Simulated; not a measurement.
Run report: Si3H8SO, molecular dynamics (part 1 of 3)

Si3H8SO, SMILES O[SiH2]S[SiH2][SiH3], computed with RKS PBE-D4/STO-3G.

It belongs to a series of runs on one base structure; here: dynamics from the start. Figures and captions count atoms from 1; the log counts them from 0 in places.

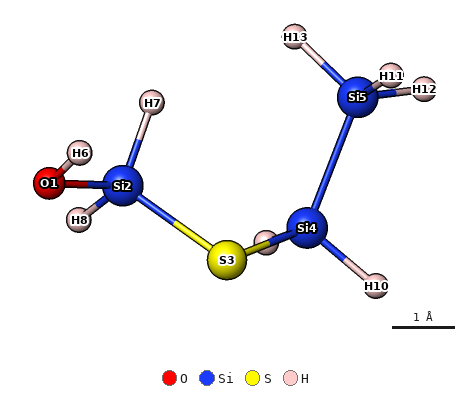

Fig. 1: The input geometry (ball-and-stick view, seen at a tilt; atoms are numbered from 1 in the order of the input).

Input:
```yaml
crystal:
  periodic: [false, false, false]
  atoms:
    - { symbol: O, position_ang: [-3.475391, 0.11084, 0.715974] }
    - { symbol: Si, position_ang: [-1.948234, -0.375131, 0.066656] }
    - { symbol: S, position_ang: [-0.518832, -0.710002, 1.63617] }
    - { symbol: Si, position_ang: [1.219137, -0.918478, 0.412073] }
    - { symbol: Si, position_ang: [1.962514, 0.968451, -0.597124] }
    - { symbol: H, position_ang: [-3.261775, 1.027357, 1.146177] }
    - { symbol: H, position_ang: [-1.403265, 0.611679, -0.877387] }
    - { symbol: H, position_ang: [-2.248712, -1.593765, -0.679765] }
    - { symbol: H, position_ang: [1.003681, -1.944133, -0.60771] }
    - { symbol: H, position_ang: [2.261155, -1.424209, 1.296782] }
    - { symbol: H, position_ang: [2.051276, 2.075072, 0.343514] }
    - { symbol: H, position_ang: [3.28929, 0.752654, -1.156313] }
    - { symbol: H, position_ang: [1.089557, 1.384965, -1.684147] }
basis:
  gaussian: { orbitals: STO-3G }
hamiltonian:
  xc: pbe
  dispersion: d4
md:
  timestep: 0.5
  n_steps: 250
  ensemble: nve
  temperature: 400.0
  initial_velocities: maxwell_boltzmann
  seed: 682844
scf:
  lower_state_search: "off"
```

Launch command:
```bash
dft run input.yaml --threads 1 --pin off --max-ram 2048MiB --backend cpu --events-out ev --progress --plain --runs-dir out
```

The program's output:
```
Engine: dft, aarch64-unknown-linux-gnu
Functional definition: PBE
  parameter kappa = 0.804
  parameter beta = 0.06672455060314922
  exchange = pbe_x(kappa = kappa, mu = beta*pi^2/3)
  correlation = pbe_c(beta = beta)
these checks for a lower state are left out or cut short: stability, starts, cluster_reference, orbital_swaps, neighbouring_geometries, increment
637 factors; integrals over basis functions are off by at most 9.1e-6 eV
mean field evaluation 1: about -36199.8537 eV, gradient 3.4e1 eV
mean field evaluation 2: about -36193.0789 eV, gradient 5.9e1 eV
mean field evaluation 4: about -36203.8126 eV, gradient 3.0e0 eV
mean field evaluation 8: about -36203.7872 eV, gradient 4.3e-2 eV
mean field evaluation 16: about -36203.7872 eV, gradient 3.1e-6 eV
mean field -36203.78719389 eV, -1330.4646395671 hartree, gradient 3.1e-6 eV, S^2 0.000000; 0 other end points of the search recorded, 0 dependent functions left out
the calculation of the forces begins
reference -36203.78721962 eV, -1330.4646405128 hartree; 37, 37 occupied and 12, 12 virtual orbitals, 637 factors
md step     0: t =     0.00 fs  T =   400.0 K  F+E_penalty+E_count = -36204.16599198 eV  E_kin = 0.568744 eV  conserved = -36203.59724798 eV  (14 SCF iters)
these checks for a lower state are left out or cut short: stability, starts, cluster_reference, orbital_swaps, neighbouring_geometries, increment
637 factors; integrals over basis functions are off by at most 9.2e-6 eV
mean field -36203.78068861 eV, -1330.4644005024 hartree, gradient 2.9e-6 eV, S^2 0.000000; 0 other end points of the search recorded, 0 dependent functions left out
the calculation of the forces begins
reference -36203.78071434 eV, -1330.4644014480 hartree; 37, 37 occupied and 12, 12 virtual orbitals, 637 factors
md step     1: t =     0.50 fs  T =   395.6 K  F+E_penalty+E_count = -36204.15955813 eV  E_kin = 0.562423 eV  conserved = -36203.59713542 eV  (18 SCF iters, 3 dispersion substeps)
[... from here on the SCF iterations and repeated set-up lines of each step are left out, up to the last step ...]
md step     2: t =     1.00 fs  T =   383.2 K  F+E_penalty+E_count = -36204.14173402 eV  E_kin = 0.544839 eV  conserved = -36203.59689494 eV  (19 SCF iters, 3 dispersion substeps)
md step     3: t =     1.50 fs  T =   365.4 K  F+E_penalty+E_count = -36204.11621823 eV  E_kin = 0.519608 eV  conserved = -36203.59661062 eV  (19 SCF iters, 3 dispersion substeps)
md step     4: t =     2.00 fs  T =   345.4 K  F+E_penalty+E_count = -36204.08744456 eV  E_kin = 0.491080 eV  conserved = -36203.59636477 eV  (13 SCF iters, 3 dispersion substeps)
md step     5: t =     2.50 fs  T =   325.7 K  F+E_penalty+E_count = -36204.05926956 eV  E_kin = 0.463049 eV  conserved = -36203.59622045 eV  (13 SCF iters, 3 dispersion substeps)
md step     6: t =     3.00 fs  T =   307.9 K  F+E_penalty+E_count = -36204.03397799 eV  E_kin = 0.437773 eV  conserved = -36203.59620514 eV  (13 SCF iters, 3 dispersion substeps)
md step     7: t =     3.50 fs  T =   292.2 K  F+E_penalty+E_count = -36204.01182160 eV  E_kin = 0.415510 eV  conserved = -36203.59631154 eV  (13 SCF iters, 3 dispersion substeps)
md step     8: t =     4.00 fs  T =   277.6 K  F+E_penalty+E_count = -36203.99117282 eV  E_kin = 0.394684 eV  conserved = -36203.59648914 eV  (13 SCF iters, 3 dispersion substeps)
md step     9: t =     4.50 fs  T =   262.1 K  F+E_penalty+E_count = -36203.96932766 eV  E_kin = 0.372671 eV  conserved = -36203.59665683 eV  (18 SCF iters, 3 dispersion substeps)
md step    10: t =     5.00 fs  T =   244.1 K  F+E_penalty+E_count = -36203.94378034 eV  E_kin = 0.347054 eV  conserved = -36203.59672658 eV  (18 SCF iters, 3 dispersion substeps)
md step    11: t =     5.50 fs  T =   222.9 K  F+E_penalty+E_count = -36203.91356757 eV  E_kin = 0.316923 eV  conserved = -36203.59664443 eV  (18 SCF iters, 3 dispersion substeps)
md step    12: t =     6.00 fs  T =   199.5 K  F+E_penalty+E_count = -36203.88005528 eV  E_kin = 0.283625 eV  conserved = -36203.59643035 eV  (12 SCF iters, 3 dispersion substeps)
md step    13: t =     6.50 fs  T =   176.1 K  F+E_penalty+E_count = -36203.84659749 eV  E_kin = 0.250416 eV  conserved = -36203.59618102 eV  (12 SCF iters, 3 dispersion substeps)
md step    14: t =     7.00 fs  T =   155.4 K  F+E_penalty+E_count = -36203.81704369 eV  E_kin = 0.221024 eV  conserved = -36203.59601948 eV  (12 SCF iters, 3 dispersion substeps)
md step    15: t =     7.50 fs  T =   139.2 K  F+E_penalty+E_count = -36203.79388568 eV  E_kin = 0.197873 eV  conserved = -36203.59601246 eV  (12 SCF iters, 3 dispersion substeps)
md step    16: t =     8.00 fs  T =   127.4 K  F+E_penalty+E_count = -36203.77725387 eV  E_kin = 0.181127 eV  conserved = -36203.59612651 eV  (12 SCF iters, 3 dispersion substeps)
md step    17: t =     8.50 fs  T =   119.0 K  F+E_penalty+E_count = -36203.76540820 eV  E_kin = 0.169146 eV  conserved = -36203.59626180 eV  (12 SCF iters, 3 dispersion substeps)
md step    18: t =     9.00 fs  T =   112.5 K  F+E_penalty+E_count = -36203.75623914 eV  E_kin = 0.159913 eV  conserved = -36203.59632626 eV  (12 SCF iters, 3 dispersion substeps)
md step    19: t =     9.50 fs  T =   107.2 K  F+E_penalty+E_count = -36203.74866434 eV  E_kin = 0.152373 eV  conserved = -36203.59629165 eV  (12 SCF iters, 3 dispersion substeps)
md step    20: t =    10.00 fs  T =   103.3 K  F+E_penalty+E_count = -36203.74310608 eV  E_kin = 0.146913 eV  conserved = -36203.59619275 eV  (12 SCF iters, 3 dispersion substeps)
md step    21: t =    10.50 fs  T =   101.9 K  F+E_penalty+E_count = -36203.74101675 eV  E_kin = 0.144925 eV  conserved = -36203.59609181 eV  (13 SCF iters, 3 dispersion substeps)
md step    22: t =    11.00 fs  T =   104.0 K  F+E_penalty+E_count = -36203.74393284 eV  E_kin = 0.147889 eV  conserved = -36203.59604375 eV  (13 SCF iters, 3 dispersion substeps)
md step    23: t =    11.50 fs  T =   110.1 K  F+E_penalty+E_count = -36203.75258561 eV  E_kin = 0.156505 eV  conserved = -36203.59608097 eV  (13 SCF iters, 3 dispersion substeps)
md step    24: t =    12.00 fs  T =   119.7 K  F+E_penalty+E_count = -36203.76637445 eV  E_kin = 0.170167 eV  conserved = -36203.59620704 eV  (13 SCF iters, 3 dispersion substeps)
md step    25: t =    12.50 fs  T =   131.5 K  F+E_penalty+E_count = -36203.78330877 eV  E_kin = 0.186913 eV  conserved = -36203.59639618 eV  (12 SCF iters, 3 dispersion substeps)
md step    26: t =    13.00 fs  T =   143.3 K  F+E_penalty+E_count = -36203.80040841 eV  E_kin = 0.203807 eV  conserved = -36203.59660102 eV  (12 SCF iters, 3 dispersion substeps)
md step    27: t =    13.50 fs  T =   153.1 K  F+E_penalty+E_count = -36203.81448170 eV  E_kin = 0.217725 eV  conserved = -36203.59675652 eV  (12 SCF iters, 3 dispersion substeps)
md step    28: t =    14.00 fs  T =   159.2 K  F+E_penalty+E_count = -36203.82316151 eV  E_kin = 0.226364 eV  conserved = -36203.59679763 eV  (18 SCF iters, 3 dispersion substeps)
md step    29: t =    14.50 fs  T =   161.2 K  F+E_penalty+E_count = -36203.82591774 eV  E_kin = 0.229233 eV  conserved = -36203.59668518 eV  (18 SCF iters, 3 dispersion substeps)
md step    30: t =    15.00 fs  T =   160.5 K  F+E_penalty+E_count = -36203.82460184 eV  E_kin = 0.228157 eV  conserved = -36203.59644494 eV  (12 SCF iters, 3 dispersion substeps)
md step    31: t =    15.50 fs  T =   159.5 K  F+E_penalty+E_count = -36203.82300633 eV  E_kin = 0.226829 eV  conserved = -36203.59617701 eV  (12 SCF iters, 3 dispersion substeps)
md step    32: t =    16.00 fs  T =   161.3 K  F+E_penalty+E_count = -36203.82530427 eV  E_kin = 0.229288 eV  conserved = -36203.59601620 eV  (12 SCF iters, 3 dispersion substeps)
md step    33: t =    16.50 fs  T =   167.3 K  F+E_penalty+E_count = -36203.83398234 eV  E_kin = 0.237928 eV  conserved = -36203.59605442 eV  (12 SCF iters, 3 dispersion substeps)
md step    34: t =    17.00 fs  T =   177.4 K  F+E_penalty+E_count = -36203.84846903 eV  E_kin = 0.252196 eV  conserved = -36203.59627351 eV  (13 SCF iters, 3 dispersion substeps)
md step    35: t =    17.50 fs  T =   189.1 K  F+E_penalty+E_count = -36203.86540683 eV  E_kin = 0.268850 eV  conserved = -36203.59655719 eV  (13 SCF iters, 3 dispersion substeps)
md step    36: t =    18.00 fs  T =   199.5 K  F+E_penalty+E_count = -36203.88039745 eV  E_kin = 0.283628 eV  conserved = -36203.59676994 eV  (18 SCF iters, 3 dispersion substeps)
md step    37: t =    18.50 fs  T =   206.2 K  F+E_penalty+E_count = -36203.89008212 eV  E_kin = 0.293251 eV  conserved = -36203.59683072 eV  (18 SCF iters, 3 dispersion substeps)
md step    38: t =    19.00 fs  T =   208.7 K  F+E_penalty+E_count = -36203.89342580 eV  E_kin = 0.296688 eV  conserved = -36203.59673817 eV  (18 SCF iters, 3 dispersion substeps)
md step    39: t =    19.50 fs  T =   207.7 K  F+E_penalty+E_count = -36203.89179645 eV  E_kin = 0.295250 eV  conserved = -36203.59654621 eV  (19 SCF iters, 3 dispersion substeps)
md step    40: t =    20.00 fs  T =   205.2 K  F+E_penalty+E_count = -36203.88814887 eV  E_kin = 0.291819 eV  conserved = -36203.59633013 eV  (13 SCF iters, 3 dispersion substeps)
md step    41: t =    20.50 fs  T =   203.7 K  F+E_penalty+E_count = -36203.88585499 eV  E_kin = 0.289698 eV  conserved = -36203.59615679 eV  (13 SCF iters, 3 dispersion substeps)
md step    42: t =    21.00 fs  T =   205.1 K  F+E_penalty+E_count = -36203.88763185 eV  E_kin = 0.291560 eV  conserved = -36203.59607193 eV  (12 SCF iters, 3 dispersion substeps)
md step    43: t =    21.50 fs  T =   210.1 K  F+E_penalty+E_count = -36203.89480524 eV  E_kin = 0.298712 eV  conserved = -36203.59609338 eV  (12 SCF iters, 3 dispersion substeps)
md step    44: t =    22.00 fs  T =   218.6 K  F+E_penalty+E_count = -36203.90702270 eV  E_kin = 0.310813 eV  conserved = -36203.59620975 eV  (12 SCF iters, 3 dispersion substeps)
md step    45: t =    22.50 fs  T =   229.3 K  F+E_penalty+E_count = -36203.92245490 eV  E_kin = 0.326077 eV  conserved = -36203.59637814 eV  (18 SCF iters, 3 dispersion substeps)
md step    46: t =    23.00 fs  T =   240.5 K  F+E_penalty+E_count = -36203.93848030 eV  E_kin = 0.341947 eV  conserved = -36203.59653360 eV  (18 SCF iters, 3 dispersion substeps)
md step    47: t =    23.50 fs  T =   250.4 K  F+E_penalty+E_count = -36203.95270647 eV  E_kin = 0.356095 eV  conserved = -36203.59661129 eV  (18 SCF iters, 3 dispersion substeps)
md step    48: t =    24.00 fs  T =   258.4 K  F+E_penalty+E_count = -36203.96397591 eV  E_kin = 0.367398 eV  conserved = -36203.59657831 eV  (18 SCF iters, 3 dispersion substeps)
md step    49: t =    24.50 fs  T =   264.7 K  F+E_penalty+E_count = -36203.97283913 eV  E_kin = 0.376376 eV  conserved = -36203.59646328 eV  (18 SCF iters, 3 dispersion substeps)
md step    50: t =    25.00 fs  T =   270.6 K  F+E_penalty+E_count = -36203.98107399 eV  E_kin = 0.384721 eV  conserved = -36203.59635340 eV  (18 SCF iters, 3 dispersion substeps)
md step    51: t =    25.50 fs  T =   277.1 K  F+E_penalty+E_count = -36203.99035707 eV  E_kin = 0.394016 eV  conserved = -36203.59634085 eV  (18 SCF iters, 3 dispersion substeps)
md step    52: t =    26.00 fs  T =   284.4 K  F+E_penalty+E_count = -36204.00089232 eV  E_kin = 0.404439 eV  conserved = -36203.59645284 eV  (18 SCF iters, 3 dispersion substeps)
md step    53: t =    26.50 fs  T =   291.4 K  F+E_penalty+E_count = -36204.01100086 eV  E_kin = 0.414371 eV  conserved = -36203.59662957 eV  (18 SCF iters, 3 dispersion substeps)
md step    54: t =    27.00 fs  T =   296.3 K  F+E_penalty+E_count = -36204.01800495 eV  E_kin = 0.421236 eV  conserved = -36203.59676900 eV  (18 SCF iters, 3 dispersion substeps)
md step    55: t =    27.50 fs  T =   297.5 K  F+E_penalty+E_count = -36204.01976104 eV  E_kin = 0.422964 eV  conserved = -36203.59679676 eV  (18 SCF iters, 3 dispersion substeps)
md step    56: t =    28.00 fs  T =   294.8 K  F+E_penalty+E_count = -36204.01580581 eV  E_kin = 0.419101 eV  conserved = -36203.59670497 eV  (18 SCF iters, 3 dispersion substeps)
md step    57: t =    28.50 fs  T =   289.0 K  F+E_penalty+E_count = -36204.00751539 eV  E_kin = 0.410973 eV  conserved = -36203.59654226 eV  (18 SCF iters, 3 dispersion substeps)
md step    58: t =    29.00 fs  T =   282.0 K  F+E_penalty+E_count = -36203.99738997 eV  E_kin = 0.401011 eV  conserved = -36203.59637877 eV  (18 SCF iters, 3 dispersion substeps)
md step    59: t =    29.50 fs  T =   275.5 K  F+E_penalty+E_count = -36203.98797188 eV  E_kin = 0.391698 eV  conserved = -36203.59627399 eV  (13 SCF iters, 3 dispersion substeps)
md step    60: t =    30.00 fs  T =   270.5 K  F+E_penalty+E_count = -36203.98089088 eV  E_kin = 0.384627 eV  conserved = -36203.59626368 eV  (13 SCF iters, 3 dispersion substeps)
md step    61: t =    30.50 fs  T =   267.2 K  F+E_penalty+E_count = -36203.97629981 eV  E_kin = 0.379948 eV  conserved = -36203.59635181 eV  (13 SCF iters, 3 dispersion substeps)
md step    62: t =    31.00 fs  T =   264.6 K  F+E_penalty+E_count = -36203.97279391 eV  E_kin = 0.376279 eV  conserved = -36203.59651487 eV  (13 SCF iters, 3 dispersion substeps)
md step    63: t =    31.50 fs  T =   261.0 K  F+E_penalty+E_count = -36203.96778588 eV  E_kin = 0.371076 eV  conserved = -36203.59670945 eV  (18 SCF iters, 3 dispersion substeps)
md step    64: t =    32.00 fs  T =   254.2 K  F+E_penalty+E_count = -36203.95825238 eV  E_kin = 0.361388 eV  conserved = -36203.59686391 eV  (18 SCF iters, 3 dispersion substeps)
md step    65: t =    32.50 fs  T =   242.6 K  F+E_penalty+E_count = -36203.94178885 eV  E_kin = 0.344873 eV  conserved = -36203.59691544 eV  (18 SCF iters, 3 dispersion substeps)
md step    66: t =    33.00 fs  T =   225.6 K  F+E_penalty+E_count = -36203.91765162 eV  E_kin = 0.320834 eV  conserved = -36203.59681750 eV  (18 SCF iters, 3 dispersion substeps)
md step    67: t =    33.50 fs  T =   204.6 K  F+E_penalty+E_count = -36203.88744236 eV  E_kin = 0.290863 eV  conserved = -36203.59657892 eV  (18 SCF iters, 3 dispersion substeps)
md step    68: t =    34.00 fs  T =   181.9 K  F+E_penalty+E_count = -36203.85492311 eV  E_kin = 0.258644 eV  conserved = -36203.59627884 eV  (12 SCF iters, 3 dispersion substeps)
md step    69: t =    34.50 fs  T =   160.9 K  F+E_penalty+E_count = -36203.82476135 eV  E_kin = 0.228720 eV  conserved = -36203.59604124 eV  (12 SCF iters, 3 dispersion substeps)
md step    70: t =    35.00 fs  T =   143.9 K  F+E_penalty+E_count = -36203.80063078 eV  E_kin = 0.204665 eV  conserved = -36203.59596539 eV  (12 SCF iters, 3 dispersion substeps)
md step    71: t =    35.50 fs  T =   132.0 K  F+E_penalty+E_count = -36203.78370349 eV  E_kin = 0.187638 eV  conserved = -36203.59606518 eV  (12 SCF iters, 3 dispersion substeps)
md step    72: t =    36.00 fs  T =   123.9 K  F+E_penalty+E_count = -36203.77246173 eV  E_kin = 0.176204 eV  conserved = -36203.59625814 eV  (12 SCF iters, 3 dispersion substeps)
md step    73: t =    36.50 fs  T =   117.8 K  F+E_penalty+E_count = -36203.76391645 eV  E_kin = 0.167487 eV  conserved = -36203.59642970 eV  (12 SCF iters, 3 dispersion substeps)
md step    74: t =    37.00 fs  T =   111.7 K  F+E_penalty+E_count = -36203.75535484 eV  E_kin = 0.158855 eV  conserved = -36203.59650022 eV  (12 SCF iters, 3 dispersion substeps)
md step    75: t =    37.50 fs  T =   104.9 K  F+E_penalty+E_count = -36203.74559536 eV  E_kin = 0.149141 eV  conserved = -36203.59645472 eV  (12 SCF iters, 3 dispersion substeps)
md step    76: t =    38.00 fs  T =    97.7 K  F+E_penalty+E_count = -36203.73526868 eV  E_kin = 0.138940 eV  conserved = -36203.59632918 eV  (12 SCF iters, 3 dispersion substeps)
md step    77: t =    38.50 fs  T =    91.5 K  F+E_penalty+E_count = -36203.72629065 eV  E_kin = 0.130109 eV  conserved = -36203.59618145 eV  (12 SCF iters, 3 dispersion substeps)
md step    78: t =    39.00 fs  T =    87.8 K  F+E_penalty+E_count = -36203.72097035 eV  E_kin = 0.124905 eV  conserved = -36203.59606504 eV  (12 SCF iters, 3 dispersion substeps)
md step    79: t =    39.50 fs  T =    88.0 K  F+E_penalty+E_count = -36203.72114710 eV  E_kin = 0.125129 eV  conserved = -36203.59601847 eV  (13 SCF iters, 3 dispersion substeps)
md step    80: t =    40.00 fs  T =    92.5 K  F+E_penalty+E_count = -36203.72756679 eV  E_kin = 0.131508 eV  conserved = -36203.59605909 eV  (13 SCF iters, 3 dispersion substeps)
md step    81: t =    40.50 fs  T =   100.9 K  F+E_penalty+E_count = -36203.73960294 eV  E_kin = 0.143423 eV  conserved = -36203.59617986 eV  (13 SCF iters, 3 dispersion substeps)
md step    82: t =    41.00 fs  T =   111.8 K  F+E_penalty+E_count = -36203.75538134 eV  E_kin = 0.159035 eV  conserved = -36203.59634679 eV  (13 SCF iters, 3 dispersion substeps)
md step    83: t =    41.50 fs  T =   123.7 K  F+E_penalty+E_count = -36203.77233786 eV  E_kin = 0.175836 eV  conserved = -36203.59650157 eV  (13 SCF iters, 3 dispersion substeps)
md step    84: t =    42.00 fs  T =   134.7 K  F+E_penalty+E_count = -36203.78813860 eV  E_kin = 0.191560 eV  conserved = -36203.59657896 eV  (18 SCF iters, 3 dispersion substeps)
md step    85: t =    42.50 fs  T =   144.3 K  F+E_penalty+E_count = -36203.80167966 eV  E_kin = 0.205141 eV  conserved = -36203.59653821 eV  (19 SCF iters, 3 dispersion substeps)
md step    86: t =    43.00 fs  T =   152.8 K  F+E_penalty+E_count = -36203.81366911 eV  E_kin = 0.217268 eV  conserved = -36203.59640070 eV  (13 SCF iters, 3 dispersion substeps)
md step    87: t =    43.50 fs  T =   161.8 K  F+E_penalty+E_count = -36203.82626829 eV  E_kin = 0.230017 eV  conserved = -36203.59625159 eV  (13 SCF iters, 3 dispersion substeps)
md step    88: t =    44.00 fs  T =   172.7 K  F+E_penalty+E_count = -36203.84174328 eV  E_kin = 0.245540 eV  conserved = -36203.59620295 eV  (13 SCF iters, 3 dispersion substeps)
md step    89: t =    44.50 fs  T =   186.0 K  F+E_penalty+E_count = -36203.86079294 eV  E_kin = 0.264482 eV  conserved = -36203.59631120 eV  (12 SCF iters, 3 dispersion substeps)
md step    90: t =    45.00 fs  T =   200.6 K  F+E_penalty+E_count = -36203.88171388 eV  E_kin = 0.285182 eV  conserved = -36203.59653231 eV  (13 SCF iters, 3 dispersion substeps)
md step    91: t =    45.50 fs  T =   214.0 K  F+E_penalty+E_count = -36203.90106444 eV  E_kin = 0.304313 eV  conserved = -36203.59675119 eV  (13 SCF iters, 3 dispersion substeps)
md step    92: t =    46.00 fs  T =   224.0 K  F+E_penalty+E_count = -36203.91539879 eV  E_kin = 0.318539 eV  conserved = -36203.59686020 eV  (18 SCF iters, 3 dispersion substeps)
md step    93: t =    46.50 fs  T =   229.3 K  F+E_penalty+E_count = -36203.92292147 eV  E_kin = 0.326103 eV  conserved = -36203.59681835 eV  (18 SCF iters, 3 dispersion substeps)
md step    94: t =    47.00 fs  T =   230.3 K  F+E_penalty+E_count = -36203.92415729 eV  E_kin = 0.327499 eV  conserved = -36203.59665791 eV  (18 SCF iters, 3 dispersion substeps)
md step    95: t =    47.50 fs  T =   228.6 K  F+E_penalty+E_count = -36203.92150405 eV  E_kin = 0.325052 eV  conserved = -36203.59645159 eV  (13 SCF iters, 3 dispersion substeps)
md step    96: t =    48.00 fs  T =   226.4 K  F+E_penalty+E_count = -36203.91812624 eV  E_kin = 0.321851 eV  conserved = -36203.59627513 eV  (13 SCF iters, 3 dispersion substeps)
md step    97: t =    48.50 fs  T =   225.5 K  F+E_penalty+E_count = -36203.91676175 eV  E_kin = 0.320578 eV  conserved = -36203.59618368 eV  (12 SCF iters, 3 dispersion substeps)
```

Timing: the PBE-D4/STO-3G dynamics run behind this (13 atoms in its input) needed 7.7 min (wall time) on one thread of Arm Neoverse V2, with a peak memory of 0.089 GiB. The host was shared with other jobs. The program was a development build.
